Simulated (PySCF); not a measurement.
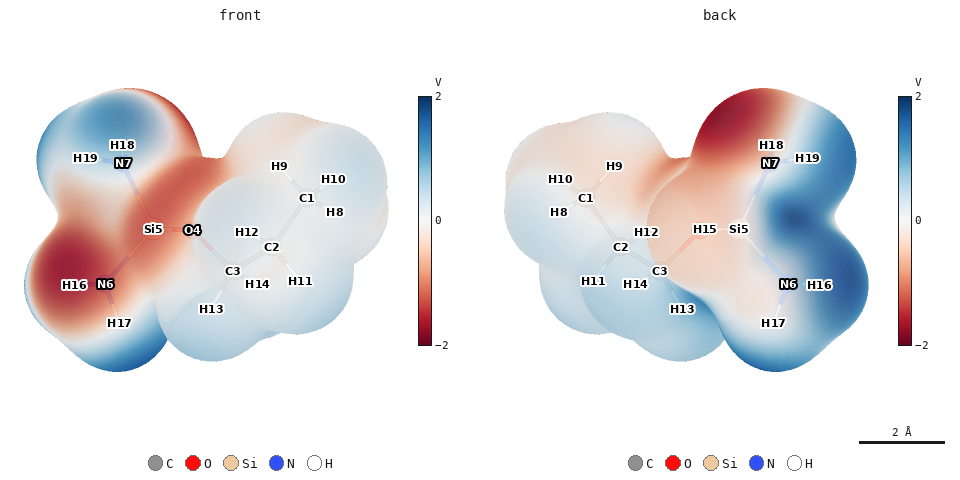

C$_{3}$H$_{12}$N$_{2}$OSi (SMILES CCCO[SiH](N)N). The molecular electrostatic potential painted on the density surface at 0.002 e/bohr³, seen from the front and from behind; red is negative and blue positive.

Geometry: GFN2-xTB.

All numbers below come from PySCF, PBE0/pcSseg-1, SCF density, gas phase, non-relativistic.

```xyz
19

C     2.6335    0.5208    0.1226
C     2.0300   -0.8637   -0.0754
C     0.6489   -0.7786   -0.7210
O    -0.2356   -0.1326    0.1415
Si   -1.6626    0.5433   -0.2180
N    -2.7925   -0.6942   -0.6658
N    -2.0782    1.3445    1.2443
H     2.7912    1.0079   -0.8372
H     1.9554    1.1317    0.7124
H     3.5877    0.4533    0.6393
H     2.6763   -1.4749   -0.7087
H     1.9260   -1.3583    0.8916
H     0.2730   -1.7884   -0.9363
H     0.7164   -0.2346   -1.6721
H    -1.5089    1.5810   -1.2475
H    -3.7590   -0.4398   -0.7841
H    -2.5317   -1.3501   -1.3847
H    -1.6278    1.0249    2.0855
H    -3.0520    1.5171    1.4212
```

Which sites attract a positive test charge, and which a negative one?

Answer. A positive charge is drawn to the negative regions and a negative charge to the positive ones. The most negative region (about −1.8 V, or −42 kcal/mol for a unit charge) lies over N7, the most positive (about +1.6 V, or +37 kcal/mol for a unit charge) over Si5, H16 and H17. N7 is a likely acceptor of a hydrogen bond.

Run time: the PBE0/pcSseg-1 NMR shielding run behind this (19 atoms in its input) took 36 s (wall time) on one thread of Arm Neoverse V1, with a peak memory of 0.88 GiB. The host was shared with other jobs.
